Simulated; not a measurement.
## Li6PdPt2 (Pd on 33 % of the Pt sites, one arrangement): spectral function in the small cell's zone

How much of the parent's band structure survives the second element in Li6PdPt2 (Pd on 33 % of the Pt sites, one arrangement)?

Program: an electronic-structure code. Level of theory: DFT, PBEsol, plane-wave PAW, default files, scalar-relativistic, in the first sound run; inputs show where later runs differ. Results are calculated unless marked as measured.

The structure was built from a prototype and need not be the compound's stable phase.

## (1) Starting point

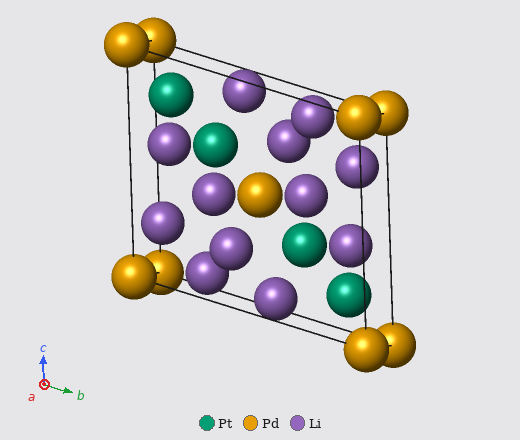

The cell as given, slightly off an axis (platinum teal, palladium orange, lithium purple). Some periodic images of atoms are drawn too.

## (2) Relaxation

Atoms near a foreign or missing neighbour move off the ideal sites, so they are relaxed first.

File input.yaml:

```yaml
crystal:
  lattice:
    - [2.09975, -3.6368736832, -5.36925]
    - [-2.09975, -3.6368736832, 5.36925]
    - [-4.1995, 0.0, -5.36925]
  atoms:
    - { symbol: Pt, position: [0.8333333333, 0.1666666667, 0.8333333333] }
    - { symbol: Pt, position: [0.6666666667, 0.3333333333, 0.6666666667] }
    - { symbol: Pd, position: [0.5, 0.5, 0.5] }
    - { symbol: Pt, position: [0.3333333333, 0.6666666667, 0.3333333333] }
    - { symbol: Pt, position: [0.1666666667, 0.8333333333, 0.1666666667] }
    - { symbol: Pd, position: [0.0, 0.0, 0.0] }
    - { symbol: Li, position: [0.75, 0.9166666667, 0.4166666666] }
    - { symbol: Li, position: [0.5833333334, 0.0833333333, 0.25] }
    - { symbol: Li, position: [0.4166666667, 0.25, 0.0833333333] }
    - { symbol: Li, position: [0.25, 0.4166666667, 0.9166666666] }
    - { symbol: Li, position: [0.0833333334, 0.5833333333, 0.75] }
    - { symbol: Li, position: [0.9166666667, 0.75, 0.5833333333] }
    - { symbol: Li, position: [0.4166666666, 0.9166666667, 0.75] }
    - { symbol: Li, position: [0.25, 0.0833333333, 0.5833333334] }
    - { symbol: Li, position: [0.0833333333, 0.25, 0.4166666667] }
    - { symbol: Li, position: [0.9166666666, 0.4166666667, 0.25] }
    - { symbol: Li, position: [0.75, 0.5833333333, 0.0833333334] }
    - { symbol: Li, position: [0.5833333333, 0.75, 0.9166666667] }
kpoints:
  mp_grid: { grid: [6, 6, 6] }
scf:
  occupations: { method: fermi_dirac, width: 0.05 }
  n_extra_bands: 20
hamiltonian:
  xc: pbesol
  pseudopotentials: { kind: paw }
output:
  forces: true
relax:
  f_tol: 0.04
  max_steps: 40
```

Started as:

```console
$ dft run input.yaml --threads 4 --pin off --max-ram 12288MiB --backend cpu --events-out ev --progress --plain --runs-dir out
```

Numbers of over 12 decimals in the logs are rounded to 6 here.

The log of the run:

```text
scf.n_extra_bands = 20 over 72 filled bands (N_el = 144.0): the run solves 92 bands
Engine: dft, aarch64-unknown-linux-gnu
Pseudopotentials: kind: paw
Pseudopotential: Pt, paw, valence charge 18, recommended cutoff 420 eV (normal), Pt.paw
Pseudopotential: Pd, paw, valence charge 18, recommended cutoff 420 eV (normal), Pd.paw
Pseudopotential: Li, paw, valence charge 3, recommended cutoff 420 eV (normal), Li.paw
Functional definition: PBEsol
  exchange = pbesol_x
  correlation = pbesol_c
Crystal: 18 atoms, lattice volume = 246.014 Å³
Basis set: ecut = 420 eV, 4811 PW (Γ), exchange–correlation on 96×96×96 points (8 copies of the dense FFT grid, shifted against one another)
Bands: 92, of which v1, the nominal top of the filled ones, is band 72 counted from 1 (71 counted from 0)
Symmetry: 24 space group operations
Space group: R-3m (ITA 166), of the structure as read, at distance tolerance 6.3e-5 Å
k-points: 32 of 216
Non-local potential: Pt, projectors of the file, l = 0: 3, l = 1: 2, l = 2: 2, l = 3: 1
Non-local potential: Pd, projectors of the file, l = 0: 2, l = 1: 2, l = 2: 2, l = 3: 1
Non-local potential: Li, projectors of the file, l = 0: 3, l = 1: 2, l = 2: 1
PAW form: soft (Blöchl's): semilocal exchange-correlation on the pseudo side does not see the compensation charge
PAW frozen core: Pt, regenerated for the run's functional, and the local potential with it (the file was generated under x = pbe(κ = 0.804, μ = 0.219515), c = pbe(β = 0.066725))
PAW frozen core: Pd, regenerated for the run's functional, and the local potential with it (the file was generated under x = pbe(κ = 0.804, μ = 0.219515), c = pbe(β = 0.066725))
PAW one-centre angular grid: Pt, 590 points (default); XC on 64 Gauss nodes
PAW one-centre angular grid: Pd, 590 points (default); XC on 64 Gauss nodes
PAW one-centre angular grid: Li, 110 points (default); XC on 64 Gauss nodes
Initial density: superposition of atomic densities (neutral atoms: chi_scale 0, normalization atom), corrected by the library's trained network
Initial wavefunctions: pseudopotential atomic-orbital guess
Functional: x = pbesol(κ = 0.804, μ = 0.123457), c = pbesol(β = 0.046)
SCF iter   1: F=—  HF=-65792.317534 eV  |F-HF|=—  |Δ(HF+E_count)|=         —  Δρ=5.62e-3  dr2=8.91e-2  ethr=1.77e-3  ⟨swp⟩=6.1  Hψ=11115  notcnv=0  defer=120
preconditioner: auto → Kerker (q_TF=auto, 2.495 Å⁻¹)  [metal: Δε(μ)=0.024 eV  Ē_g=6.911 eV  σ=0.050 eV  W_gap=0.12  n_scr=58 (ndim 8)  ℏωp=20.1 eV  f_vac=0.000  D(μ)=4.57/eV (n_scr^D=20)]
SCF iter   2: F=—  HF=-65792.299544 eV  |F-HF|=—  |Δ(HF+E_count)|=   1.80e-2  Δρ=2.26e-3  dr2=1.59e-2  ethr=6.19e-5  ⟨swp⟩=1.2  Hψ=3417  notcnv=0  defer=247
SCF iter   3: F=—  HF=-65792.295496 eV  |F-HF|=—  |Δ(HF+E_count)|=   4.05e-3  Δρ=4.34e-4  dr2=1.01e-3  ethr=1.11e-5  ⟨swp⟩=2.6  Hψ=4046  notcnv=0  defer=247
SCF iter   4: F=—  HF=-65792.295320 eV  |F-HF|=—  |Δ(HF+E_count)|=   1.76e-4  Δρ=1.11e-4  dr2=8.36e-5  ethr=7.05e-7  ⟨swp⟩=2.0  Hψ=3166  notcnv=0  defer=247
iter 5 did not close the SCF: its close was put off for the readings that it lacked (scf_convergence_deferred on its scf_iter line)
SCF iter   5: F=-65792.295298 eV  HF=-65792.295300 eV  |F-HF|=2.04e-6  |Δ(HF+E_count)|=   1.95e-5  Δρ=2.98e-5  dr2=3.88e-6  ethr=5.80e-8  ⟨swp⟩=2.0  Hψ=3686  notcnv=0  defer=247
SCF iter   6: F=-65792.295300 eV  HF=-65792.295300 eV  |F-HF|=6.25e-8  |Δ(HF+E_count)|=   6.77e-7  Δρ=7.25e-6  dr2=1.75e-7  ethr=2.70e-9  ⟨swp⟩=1.8  Hψ=7178  notcnv=0
SCF 1 converged in 6 iterations: F = -65792.295300 eV  dr2 = 1.75e-7
  greatest PAW one-centre occupation: 1.000 electrons in one spin orbital (limit 2), on the Pt atom at site 4 (counted from 0), in its partial waves of l = 0
relax step   1: F+E_penalty+E_count = -65792.29529966 eV  Δ(F+E_penalty+E_count) = +0.000e0 eV  max|allowed force component| = 7.295e-2 eV/Å  Δτ_max = 0.0000 Å  (6 SCF iters, dr2 threshold 4.00e-5 eV, accepted)
Initial density: handed on by an earlier stage of this run
Initial wavefunctions: those handed on with the density
iter 1 solved again at ethr=8.64e-7 eV; its pass at ethr=3.10e-3 eV (dr2=1.24e-3 eV) is discarded
SCF iter   1: F=—  HF=-65792.297277 eV  |F-HF|=—  |Δ(HF+E_count)|=         —  Δρ=8.48e-4  dr2=1.33e-3  ethr=8.64e-7  ⟨swp⟩=2.0  Hψ=8655  notcnv=0  defer=296
preconditioner: auto → Kerker (q_TF=auto, 2.495 Å⁻¹)  [metal: Δε(μ)=0.027 eV  Ē_g=6.929 eV  σ=0.050 eV  W_gap=0.13  n_scr=58 (ndim 8)  ℏωp=20.1 eV  f_vac=0.000  D(μ)=4.51/eV (n_scr^D=20)]
SCF iter   2: F=—  HF=-65792.297051 eV  |F-HF|=—  |Δ(HF+E_count)|=   2.25e-4  Δρ=4.47e-4  dr2=6.07e-4  ethr=8.64e-7  ⟨swp⟩=1.0  Hψ=2648  notcnv=0  defer=296
SCF iter   3: F=—  HF=-65792.296903 eV  |F-HF|=—  |Δ(HF+E_count)|=   1.49e-4  Δρ=8.53e-5  dr2=4.28e-5  ethr=4.22e-7  ⟨swp⟩=2.0  Hψ=3682  notcnv=0  defer=296
SCF iter   4: F=—  HF=-65792.296681 eV  |F-HF|=—  |Δ(HF+E_count)|=   2.22e-4  Δρ=2.41e-5  dr2=2.61e-6  ethr=2.98e-8  ⟨swp⟩=2.0  Hψ=3705  notcnv=0  defer=296
SCF iter   5: F=—  HF=-65792.296681 eV  |F-HF|=—  |Δ(HF+E_count)|=   1.50e-7  Δρ=9.32e-6  dr2=2.11e-7  ethr=1.81e-9  ⟨swp⟩=2.0  Hψ=3712  notcnv=0  defer=296
SCF iter   6: F=-65792.296681 eV  HF=-65792.296681 eV  |F-HF|=1.74e-8  |Δ(HF+E_count)|=   1.45e-8  Δρ=3.37e-6  dr2=3.10e-8  ethr=6.94e-11  ⟨swp⟩=3.5  Hψ=7809  notcnv=0
SCF 2 converged in 6 iterations: F = -65792.296681 eV  dr2 = 3.10e-8
relax step   2: F+E_penalty+E_count = -65792.29668086 eV  Δ(F+E_penalty+E_count) = -1.381e-3 eV  max|allowed force component| = 4.055e-2 eV/Å  Δτ_max = 0.0070 Å  (6 SCF iters, accepted)
SCF iter   1: F=—  HF=-65792.297147 eV  |F-HF|=—  |Δ(HF+E_count)|=         —  Δρ=3.29e-4  dr2=1.21e-4  ethr=5.19e-7  ⟨swp⟩=4.4  Hψ=5529  notcnv=0  defer=290
preconditioner: auto → Kerker (q_TF=auto, 2.495 Å⁻¹)  [metal: Δε(μ)=0.028 eV  Ē_g=6.928 eV  σ=0.050 eV  W_gap=0.14  n_scr=58 (ndim 8)  ℏωp=20.1 eV  f_vac=0.000  D(μ)=4.50/eV (n_scr^D=20)]
SCF iter   2: F=—  HF=-65792.297122 eV  |F-HF|=—  |Δ(HF+E_count)|=   2.42e-5  Δρ=1.54e-4  dr2=2.74e-5  ethr=8.40e-8  ⟨swp⟩=1.0  Hψ=3392  notcnv=0  defer=290
SCF iter   3: F=—  HF=-65792.296912 eV  |F-HF|=—  |Δ(HF+E_count)|=   2.11e-4  Δρ=1.61e-5  dr2=7.08e-7  ethr=1.91e-8  ⟨swp⟩=2.0  Hψ=4738  notcnv=0  defer=290
SCF iter   4: F=—  HF=-65792.296911 eV  |F-HF|=—  |Δ(HF+E_count)|=   1.09e-7  Δρ=5.17e-6  dr2=1.15e-7  ethr=4.92e-10  ⟨swp⟩=2.1  Hψ=3842  notcnv=0  defer=290
iter 5 did not close the SCF: its close was put off for the readings that it lacked (scf_convergence_deferred on its scf_iter line)
SCF iter   5: F=-65792.296911 eV  HF=-65792.296911 eV  |F-HF|=5.08e-9  |Δ(HF+E_count)|=   1.96e-8  Δρ=1.75e-6  dr2=1.06e-8  ethr=7.97e-11  ⟨swp⟩=2.1  Hψ=3721  notcnv=0  defer=290
SCF iter   6: F=-65792.296911 eV  HF=-65792.296911 eV  |F-HF|=1.16e-10  |Δ(HF+E_count)|=   1.54e-9  Δρ=3.77e-7  dr2=4.48e-10  ethr=7.33e-12  ⟨swp⟩=2.0  Hψ=7590  notcnv=0
SCF 3 converged in 6 iterations: F = -65792.296911 eV  dr2 = 4.48e-10
relax step   3: F+E_penalty+E_count = -65792.29691140 eV  Δ(F+E_penalty+E_count) = -2.305e-4 eV  max|allowed force component| = 5.586e-4 eV/Å  Δτ_max = 0.0027 Å  (6 SCF iters, accepted)
SCF converged after 6 iterations
Free energy (F): -65792.296911 eV
Harris-Foulkes:  -65792.296911 eV  (|F-HF|=1.16e-10)
Internal energy: -65792.259781 eV  (E = F + TS)
E sigma→0 (E₀):  -65792.278346 eV
Entropy (-TS):   -0.037130 eV (-2.063 meV/atom)
Fermi energy:    9.375987 eV
--- Per-component energies (eV) ---
  E_band       = -2876.548917
  E_kinetic    = 3859.653212
  E_local      = -16803.361168  (includes V_loc(G=0)·N_el)
  E_nonlocal   = 854.223805
  E_hartree    = 6493.616454
  E_xc         = -1506.487878
  E_vxc        = -1800.143358  (∫ρ·V_xc dr)
  E_paw        = -44874.836299  (= ΣΔE_a)
  E_vpaw       = -1974.154751  (= ΣTr[D̂ρ^β])
  E_aug_tail   = 0.001210  (compensation charges beyond the density's cutoff)
  E_ewald      = -13816.822090
  E_core_change = 1.752973  (= ΣΔE_core)
  E_smearing   = -0.037130  (= −TS)
  E_closure    = -0.000000  (closes the sum)
  Σ components = -65792.296911   (vs F -65792.296911, Δ=0.00e0)
--- Forces (eV/Å), atoms counted from 1 ---
  atom   1  Pt    -0.00000000     0.00000000    -0.00055862
  atom   2  Pt     0.00000000    -0.00000000     0.00055862
  atom   3  Pd    -0.00000000    -0.00000000    -0.00000000
  atom   4  Pt    -0.00000000     0.00000000    -0.00055862
  atom   5  Pt     0.00000000    -0.00000000     0.00055862
  atom   6  Pd    -0.00000000     0.00000000    -0.00000000
  atom   7  Li    -0.00014306    -0.00008260    -0.00000000
  atom   8  Li    -0.00000000     0.00016519    -0.00000000
  atom   9  Li     0.00014306    -0.00008260    -0.00000000
  atom  10  Li    -0.00014306    -0.00008260    -0.00000000
  atom  11  Li    -0.00000000     0.00016519    -0.00000000
  atom  12  Li     0.00014306    -0.00008260    -0.00000000
  atom  13  Li    -0.00000000    -0.00016519     0.00000000
  atom  14  Li     0.00014306     0.00008260     0.00000000
  atom  15  Li    -0.00014306     0.00008260     0.00000000
  atom  16  Li     0.00000000    -0.00016519     0.00000000
  atom  17  Li     0.00014306     0.00008260     0.00000000
  atom  18  Li    -0.00014306     0.00008260     0.00000000
  max |Σ_I F_I| component: 2.20e-17 eV/Å
--- Relaxed structure (3 steps of the walk, 3 accepted, 0 SCFs on fresh bases) ---
  F+E_penalty+E_count = -65792.29691140 eV   max|allowed force component| = 5.586e-4 eV/Å
  atoms:
    - { symbol: Pt, position: [0.833070, 0.166930, 0.833070] }
    - { symbol: Pt, position: [0.666930, 0.333070, 0.666930] }
    - { symbol: Pd, position: [0.500000, 0.5, 0.5] }
    - { symbol: Pt, position: [0.333070, 0.666930, 0.333070] }
    - { symbol: Pt, position: [0.166930, 0.833070, 0.166930] }
    - { symbol: Pd, position: [0, 0, 0] }
    - { symbol: Li, position: [0.750000, 0.917372, 0.417372] }
    - { symbol: Li, position: [0.582628, 0.082628, 0.250000] }
    - { symbol: Li, position: [0.417372, 0.250000, 0.082628] }
    - { symbol: Li, position: [0.250000, 0.417372, 0.917372] }
    - { symbol: Li, position: [0.082628, 0.582628, 0.75] }
    - { symbol: Li, position: [0.917372, 0.750000, 0.582628] }
    - { symbol: Li, position: [0.417372, 0.917372, 0.75] }
    - { symbol: Li, position: [0.25, 0.082628, 0.582628] }
    - { symbol: Li, position: [0.082628, 0.25, 0.417372] }
    - { symbol: Li, position: [0.917372, 0.417372, 0.250000] }
    - { symbol: Li, position: [0.750000, 0.582628, 0.082628] }
    - { symbol: Li, position: [0.582628, 0.75, 0.917372] }
```

It took 19 s on 4 threads of Arm Neoverse V2, shared host; peak memory 1.1 GiB.

Relaxation path:

```
step  energy less that of the first step (eV)  largest force component (eV/Å)
   1                                   0.0000                          0.0729
   2                                  -0.0014                          0.0405
   3                                  -0.0016                          0.0006
```

The run keeps the 24 symmetry operations that it works with, so distortions that break them were not tested.

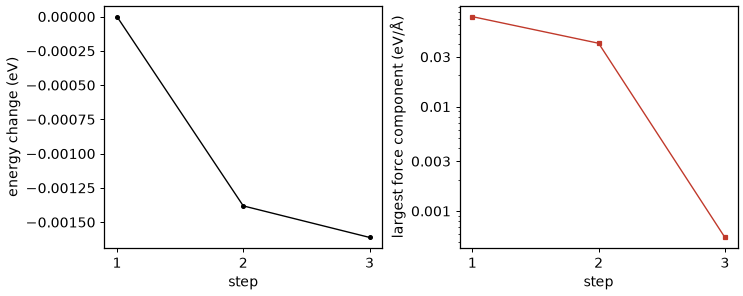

Energy and largest force along the relaxation.

Final coordinates:

```cif
data_structure
_symmetry_space_group_name_H-M 'P 1'
_symmetry_Int_Tables_number 1
_cell_length_a 6.8165
_cell_length_b 6.8165
_cell_length_c 6.8165
_cell_angle_alpha 115.510
_cell_angle_beta 64.490
_cell_angle_gamma 115.510
_cell_volume 246.01
loop_
_atom_site_label
_atom_site_type_symbol
_atom_site_fract_x
_atom_site_fract_y
_atom_site_fract_z
_atom_site_occupancy
Pt1 Pt 0.83307 0.16693 0.83307 1
Pt2 Pt 0.66693 0.33307 0.66693 1
Pd3 Pd 0.50000 0.50000 0.50000 1
Pt4 Pt 0.33307 0.66693 0.33307 1
Pt5 Pt 0.16693 0.83307 0.16693 1
Pd6 Pd 0.00000 0.00000 0.00000 1
Li7 Li 0.75000 0.91737 0.41737 1
Li8 Li 0.58263 0.08263 0.25000 1
Li9 Li 0.41737 0.25000 0.08263 1
Li10 Li 0.25000 0.41737 0.91737 1
Li11 Li 0.08263 0.58263 0.75000 1
Li12 Li 0.91737 0.75000 0.58263 1
Li13 Li 0.41737 0.91737 0.75000 1
Li14 Li 0.25000 0.08263 0.58263 1
Li15 Li 0.08263 0.25000 0.41737 1
Li16 Li 0.91737 0.41737 0.25000 1
Li17 Li 0.75000 0.58263 0.08263 1
Li18 Li 0.58263 0.75000 0.91737 1
```

Numbers from this step:

| Item | Value |
| --- | --- |
| free energy | -65792.2969 eV |
| energy at zero smearing | -65792.2783 eV |
| smearing term TS | 0.03713 eV |
| Fermi energy | 9.376 eV |
| symmetry operations | 24 |

First to last step the energy falls by 0.002 eV; the largest move, 0.005 Å, is that of Li11 and 11 other atoms alike.

(Continued in part 2 of 3.)

[Logs are printed without paths, hosts, clocks, repeated set-up lines and the standing remarks that a program may print on its own settings, such as how far it seeks lower states.]

[Hosts, paths, dates, database ids (printed as entryN), source tags and the programs' standing remarks are cut or masked in the printed files.]

[Maps of the electrostatic potential energy from the program leave out the sawtooth potential of an applied field or a dipole correction, so their vacuum need not be flat; work functions include it.]
